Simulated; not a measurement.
# Band-structure calculation of Au$_{4}$S

Au$_{4}$S (P-43m, 5 atoms in the cell), computed with DFT PBE, scalar-relativistic, plane waves, PAW, no spin polarisation.

The structure was made by a generator, so it may or may not be a known phase. Figures and captions count atoms from 1; the log counts them from 0 in places.

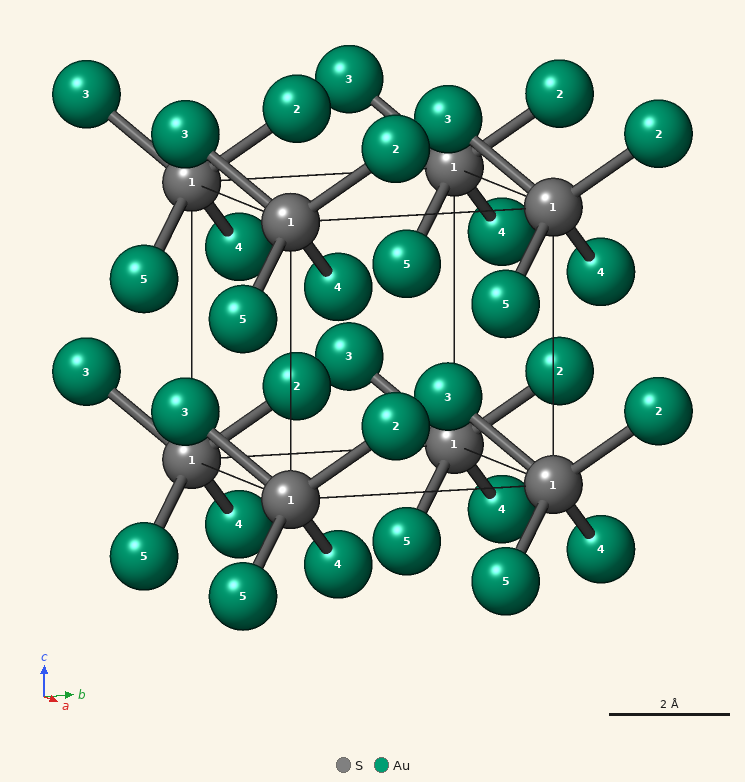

The structure as given in the input (ball-and-stick view of the cell of the calculation, seen slightly off an axis; atoms are numbered from 1 in the order of the input). An atom can appear more than once, as a periodic image.

### Input
```yaml
crystal:
  lattice:
    - [4.6891888225, 0.0, 0.0]
    - [0.0, 4.6891888225, 0.0]
    - [0.0, 0.0, 4.6891888225]
  atoms:
    - { symbol: S, position: [0.0, 0.0, 0.0] }
    - { symbol: Au, position: [0.2909716799, 0.2909716799, 0.2909716799] }
    - { symbol: Au, position: [0.7090283201, 0.7090283201, 0.2909716799] }
    - { symbol: Au, position: [0.7090283201, 0.2909716799, 0.7090283201] }
    - { symbol: Au, position: [0.2909716799, 0.7090283201, 0.7090283201] }
basis:
  ecutwfc: 420
kpoints:
  mp_grid: { grid: [8, 8, 8] }
  band_path:
    path:
      - [[0.0, 0.0, 0.0], [0.0, 0.5, 0.0], [0.5, 0.5, 0.0], [0.0, 0.0, 0.0], [0.5, 0.5, 0.5], [0.0, 0.5, 0.0]]
      - [[0.5, 0.5, 0.5], [0.5, 0.5, 0.0]]
    npoints: 14
hamiltonian:
  xc: pbe
scf:
  occupations: { method: gaussian, width: 0.02 }
  n_extra_bands: 12
output:
  forces: true
  stress: true
  eigenvalues: true
  populations: true
  dos: { projected: true, de: 0.02, nscf_kmesh: { grid: [12, 12, 12] } }
  bader: true
  write_density: true
  write_potential: true
  elf: true
  volumetric_format: npy
```

Launched with:
```bash
dft run input.yaml --threads 1 --pin off --max-ram 2560MiB --backend cpu --events-out ev --progress --plain --runs-dir out
```

### Output
```
scf.n_extra_bands = 12 over 41 filled bands (N_el = 82.0): the run solves 53 bands
Engine: dft, x86_64-unknown-linux-gnu
Pseudopotentials: kind: paw
Pseudopotential: S, paw, valence charge 6, recommended cutoff 420 eV (normal), S.paw
Pseudopotential: Au, paw, valence charge 19, recommended cutoff 420 eV (normal), Au.paw
Functional definition: PBE
  parameter kappa = 0.804
  parameter beta = 0.06672455060314922
  exchange = pbe_x(kappa = kappa, mu = beta*pi^2/3)
  correlation = pbe_c(beta = beta)
Crystal: 5 atoms, lattice volume = 103.108 Å³
Basis set: ecut = 420 eV, 2007 PW (Γ), exchange–correlation on 64×64×64 points (8 copies of the dense FFT grid, shifted against one another)
Bands: 53, of which v1, the nominal top of the filled ones, is band 41 counted from 1 (40 counted from 0)
Symmetry: 24 space group operations
Space group: P-43m (ITA 215), of the structure as read, at distance tolerance 4.7e-5 Å
k-points: 35 of 512 (time reversal used)
Non-local potential: S, projectors of the file, l = 0: 2, l = 1: 2, l = 2: 2
Non-local potential: Au, projectors of the file, l = 0: 3, l = 1: 2, l = 2: 2, l = 3: 1
PAW form: soft (Blöchl's): semilocal exchange-correlation on the pseudo side does not see the compensation charge
PAW one-centre angular grid: S, 110 points (default); XC on 64 Gauss nodes
PAW one-centre angular grid: Au, 590 points (default); XC on 64 Gauss nodes
Initial density: superposition of atomic densities (neutral atoms: chi_scale 0, normalization atom), corrected by the library's trained network
Initial wavefunctions: pseudopotential atomic-orbital guess
Functional: x = pbe(κ = 0.804, μ = 0.2195149727645171), c = pbe(β = 0.06672455060314922)
SCF iter   1: F=—  HF=-53499.156238 eV  |F-HF|=—  |Δ(HF+E_count)|=         —  Δρ=2.96e-3  dr2=6.70e-3  ethr=1.77e-3  ⟨swp⟩=6.5  Hψ=7356  notcnv=0  defer=45
preconditioner: auto → Resta (q_TF=auto, 2.626 Å⁻¹)  ε∞=6.9  [insulator: Δε(μ)=0.323 eV  Ē_g=10.673 eV  σ=0.020 eV  W_gap=1.00  n_scr=26 (ndim 8)  ℏωp=25.9 eV  f_vac=0.000  D(μ)=0.00/eV (n_scr^D=0)  ε∞_Penn≈6.9]
SCF iter   2: F=—  HF=-53499.157233 eV  |F-HF|=—  |Δ(HF+E_count)|=   9.94e-4  Δρ=1.56e-3  dr2=1.83e-3  ethr=8.17e-6  ⟨swp⟩=2.0  Hψ=3167  notcnv=0  defer=172
SCF iter   3: F=—  HF=-53499.157165 eV  |F-HF|=—  |Δ(HF+E_count)|=   6.74e-5  Δρ=3.50e-4  dr2=1.45e-4  ethr=2.23e-6  ⟨swp⟩=2.1  Hψ=2426  notcnv=0  defer=172
SCF iter   4: F=—  HF=-53499.157147 eV  |F-HF|=—  |Δ(HF+E_count)|=   1.86e-5  Δρ=1.03e-4  dr2=1.12e-5  ethr=1.76e-7  ⟨swp⟩=2.0  Hψ=2493  notcnv=0  defer=172
SCF iter   5: F=—  HF=-53499.157289 eV  |F-HF|=—  |Δ(HF+E_count)|=   1.42e-4  Δρ=3.12e-5  dr2=7.42e-7  ethr=1.36e-8  ⟨swp⟩=2.0  Hψ=2531  notcnv=0  defer=172
SCF iter   6: F=-53499.157289 eV  HF=-53499.157289 eV  |F-HF|=3.51e-8  |Δ(HF+E_count)|=   1.77e-7  Δρ=9.47e-6  dr2=9.05e-8  ethr=1.22e-10  ⟨swp⟩=14.2  Hψ=13250  notcnv=0
SCF 1 converged in 6 iterations: F = -53499.157289 eV  dr2 = 9.05e-8
  greatest PAW one-centre occupation: 1.000 electrons in one spin orbital (limit 2), on the Au atom at site 4 (counted from 0), in its partial waves of l = 0
NSCF: frozen V_eff on 86 k-points
NSCF: frozen V_eff on 84 k-points
SCF converged after 6 iterations
Free energy (F): -53499.157289 eV
Harris-Foulkes:  -53499.157289 eV  (|F-HF|=3.51e-8)
Internal energy: -53499.157289 eV  (E = F + TS)
E sigma→0 (E₀):  -53499.157289 eV
Fermi energy:    13.313120 eV
--- Per-component energies (eV) ---
  E_band       = -1256.556660
  E_kinetic    = 2525.181407
  E_local      = -9295.254602  (includes V_loc(G=0)·N_el)
  E_nonlocal   = 324.727482
  E_hartree    = 3913.459036
  E_xc         = -1006.833368
  E_vxc        = -1185.023530  (∫ρ·V_xc dr)
  E_paw        = -39427.829565  (= ΣΔE_a)
  E_vpaw       = -1453.118407  (= ΣTr[D̂ρ^β])
  E_aug_tail   = 0.005637  (compensation charges beyond the density's cutoff)
  E_ewald      = -10532.613315
  E_smearing   = -0.000000  (= −TS)
  E_closure    = 0.000000  (closes the sum)
  Σ components = -53499.157289   (vs F -53499.157289, Δ=0.00e0)
--- Forces (eV/Å), atoms counted from 1 ---
  atom   1  S      0.00000000    -0.00000000    -0.00000000
  atom   2  Au     0.00000143     0.00000143     0.00000143
  atom   3  Au    -0.00000143    -0.00000143     0.00000143
  atom   4  Au    -0.00000143     0.00000143    -0.00000143
  atom   5  Au     0.00000143    -0.00000143    -0.00000143
  max |Σ_I F_I| component: 3.42e-16 eV/Å
--- Stress (GPa, compression-positive) ---
       -0.000153       0.000000       0.000000
       -0.000000      -0.000153      -0.000000
        0.000000      -0.000000      -0.000153
  P = ⅓ Tr σ = -0.0002 GPa (-0.002 kbar)
--- Band table (eV; the first three rows and the last of 35) ---
  k-point 0: bands = ["-91.0416", "-91.0334", "-91.0334", "-91.0334", "-42.8021", "-42.6762", "-42.6762", "-42.6762", "-42.4173", "-42.4173", "-42.3827", "-42.3827", "-42.3827", "-42.3585", "-42.3585", "-42.3585", "-0.2268", "7.4205", "7.4205", "7.4205", "7.8965", "8.6268", "8.9823", "8.9823", "9.6072", "9.6072", "9.6072", "10.5850", "10.5850", "10.5850", "10.7096", "10.7096", "11.5173", "11.5173", "11.5173", "11.8817", "11.8817", "11.8817", "12.9775", "12.9775", "12.9775", "15.4594", "15.4594", "17.6818", "17.6818", "17.6818", "20.3960", "22.7051", "22.7051", "22.7051", "23.5689", "23.5689", "23.5689"]
  k-point 1: bands = ["-91.0415", "-91.0335", "-91.0334", "-91.0334", "-42.8018", "-42.6765", "-42.6763", "-42.6763", "-42.4168", "-42.4161", "-42.3840", "-42.3835", "-42.3835", "-42.3590", "-42.3577", "-42.3577", "-0.2031", "7.0996", "7.4917", "7.4917", "8.1444", "8.6255", "9.0089", "9.0365", "9.5894", "9.5894", "9.7804", "10.5055", "10.5055", "10.5678", "10.6951", "10.7254", "11.4686", "11.4686", "11.4727", "11.7067", "11.8783", "11.8783", "12.6778", "13.0105", "13.0105", "15.4160", "15.7617", "17.7534", "17.7534", "17.8600", "20.7430", "22.1311", "22.1311", "22.1892", "23.6515", "24.4626", "24.4626"]
  k-point 2: bands = ["-91.0414", "-91.0336", "-91.0334", "-91.0334", "-42.8010", "-42.6772", "-42.6764", "-42.6764", "-42.4156", "-42.4127", "-42.3876", "-42.3851", "-42.3851", "-42.3602", "-42.3560", "-42.3560", "-0.1445", "6.6433", "7.6925", "7.6925", "8.4437", "8.7322", "9.0787", "9.1919", "9.4752", "9.4752", "9.9375", "10.3560", "10.3791", "10.3791", "10.7627", "11.0067", "11.1771", "11.3493", "11.3493", "11.5117", "11.8599", "11.8599", "12.1265", "13.0777", "13.0777", "14.9408", "16.5099", "17.9158", "17.9158", "18.7102", "21.1542", "21.3533", "21.6681", "21.6681", "23.8971", "25.1545", "25.1545"]
  k-point 34: bands = ["-91.0407", "-91.0337", "-91.0337", "-91.0337", "-42.8025", "-42.6772", "-42.6772", "-42.6772", "-42.4048", "-42.4048", "-42.4048", "-42.3933", "-42.3933", "-42.3516", "-42.3516", "-42.3516", "-0.0305", "7.4296", "7.4296", "7.4296", "8.4756", "9.2313", "9.2313", "9.2313", "9.6791", "9.6791", "10.2673", "10.2673", "10.2673", "10.5478", "10.5478", "10.5478", "11.6380", "11.6380", "11.7589", "11.7589", "11.7589", "12.3629", "12.3629", "12.3629", "12.9446", "13.4751", "13.4751", "13.4751", "19.4303", "19.4303", "19.4303", "22.1899", "23.7524", "23.7524", "25.6640", "25.6640", "25.6640"]
--- Löwdin populations: 5 sites ---
  site symbol       q [e]
     0      S      6.4444
     1     Au     18.7733
     2     Au     18.7733
     3     Au     18.7733
     4     Au     18.7733
  spilling = 0.005637 (of n_electrons = 82.000000)
--- Bader charges: 5 sites ---
  site symbol  charge [e]  shift [e]
     0      S     -0.2841     0.0076
     1     Au      0.0710     0.0019
     2     Au      0.0710     0.0019
     3     Au      0.0710     0.0019
     4     Au      0.0710     0.0019
  estimated error of the sums over rays = 1.9e-4 e
```

### File bader_charges.tsv
```
# site	symbol	x_ang	y_ang	z_ang	partial_charge_e	electrons	volume_ang3	relative_density_drop	shared_charge_e	partial_wave_shift_e
# quadrature_error_electrons = 1.9e-4
0	S	0.0000	0.0000	0.0000	-0.28414	16.28414	17.49	-	-0.28414	0.00763
1	Au	1.3644	1.3644	1.3644	0.07102	78.92898	21.40	-	0.07102	0.00191
2	Au	3.3248	3.3248	1.3644	0.07104	78.92896	21.40	-	0.07104	0.00191
3	Au	3.3248	1.3644	3.3248	0.07102	78.92898	21.40	-	0.07102	0.00191
4	Au	1.3644	3.3248	3.3248	0.07104	78.92896	21.40	-	0.07104	0.00191
```

### File populations.tsv
```
# site	symbol	l	j	q
# orbitals = lowdin
# n_electrons = 82.000000
# spilling = 0.005637
0	S	0_3S	-	1.799604
0	S	1_3P	-	4.644788
1	Au	0_5S	-	1.994889
1	Au	0_6S	-	1.057574
1	Au	1_5P	-	5.998059
1	Au	2_5D	-	9.722815
2	Au	0_5S	-	1.994889
2	Au	0_6S	-	1.057574
2	Au	1_5P	-	5.998059
2	Au	2_5D	-	9.722815
3	Au	0_5S	-	1.994889
3	Au	0_6S	-	1.057574
3	Au	1_5P	-	5.998059
3	Au	2_5D	-	9.722815
4	Au	0_5S	-	1.994889
4	Au	0_6S	-	1.057574
4	Au	1_5P	-	5.998059
4	Au	2_5D	-	9.722815
```

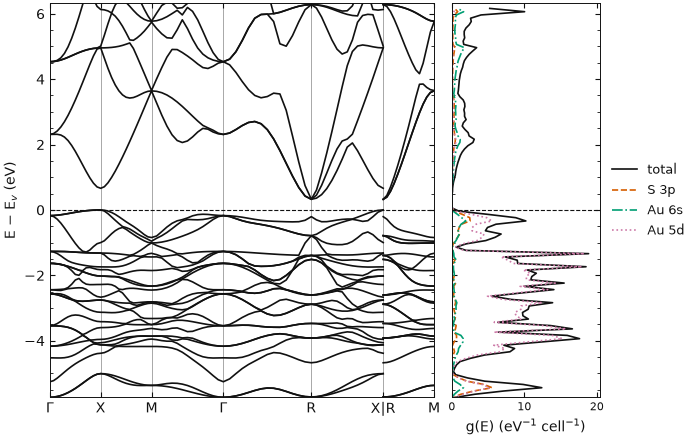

Band structure along Γ–X–M–Γ–R–X|R–M and density of states (projected on Löwdin-orthogonalised atomic shells), with energies from the valence-band top. There is a gap of 0.33 eV on this path, indirect, from X to R.

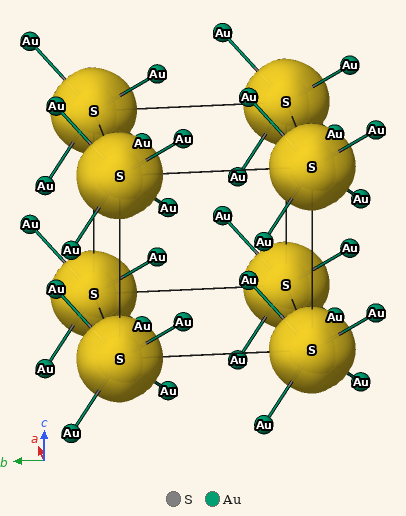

Isosurface of the ELF at 0.7 (yellow), seen at an oblique angle. Core shells and regions of very low density are left out. Sticks mark near contacts. The outline is the cell set on symmetry axes. Along the contacts the grid gives the following. Au–S (2.36 Å): the ELF is about 0.35 at the midpoint. The fields are those of the smooth PAW valence density.

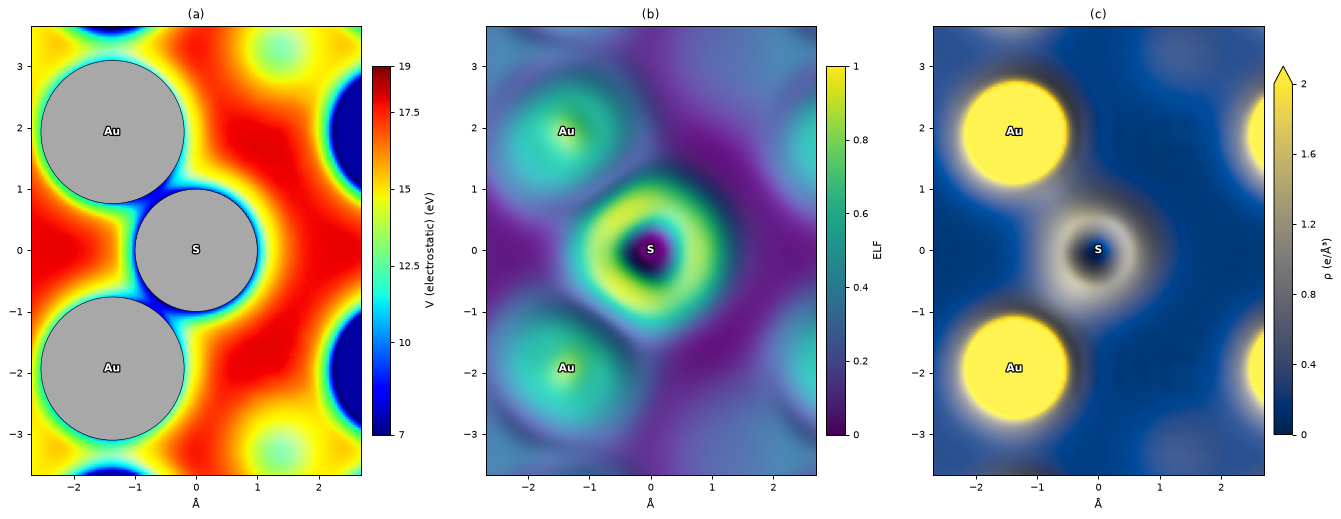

(a) electrostatic potential energy of an electron; (b) electron localisation function; (c) valence pseudo-density on the (011) plane of the conventional cell. Grey discs, where drawn, cover atomic cores. The section cuts through S and Au sites. Au–S (2.36 Å): the density is about 0.67 e/Å³ at the midpoint; the ELF is about 0.35 at the midpoint. Away from the nuclei the density in this plane falls to 0.04 e/Å³ at its lowest. The strong features right at Au lie inside the PAW spheres (semicore, d or f shells) and say nothing about bonding. Outside the cores the potential energy rises away from the atoms and is highest about 2.0 Å from the nearest atoms; outside the discs it spans about 11 eV, and its zero is arbitrary.

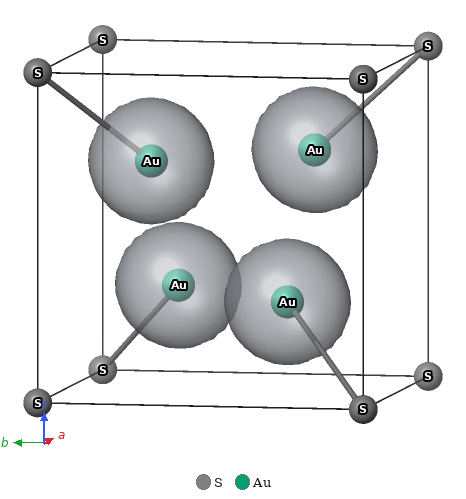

Isosurface of the valence charge density (pseudo) at 1.5 e/Å³ (grey), seen at an oblique angle. Sticks mark near contacts. The outline is the cell set on symmetry axes. At this value the density breaks into separate islands; it holds about 65 % of the electrons treated as valence (semicore included). It is pinched off along the Au–S (2.36 Å) contacts. On the grid the lowest density along these lines, outside the cores, is 0.67 e/Å³ (Au–S, 2.36 Å).

### Results in brief

```tsv
quantity	value
outcome	converged
space group (tolerance 0.01 Å)	P-43m (215)
electrons treated	82
free energy	−53499.1573 eV
Fermi energy	13.313 eV
gap on the k-point mesh	0.32 eV
gap on the band path	0.32 eV
pressure	0.00 GPa
largest force (length of the vector)	under 0.001 eV/Å
hardware	1 thread of Intel Xeon @ 2.70GHz, 189 GiB of memory available, shared host
wall time	1.7 min
peak memory	0.56 GiB
```

### Notes

Spin–orbit coupling is left out, which matters for Au.
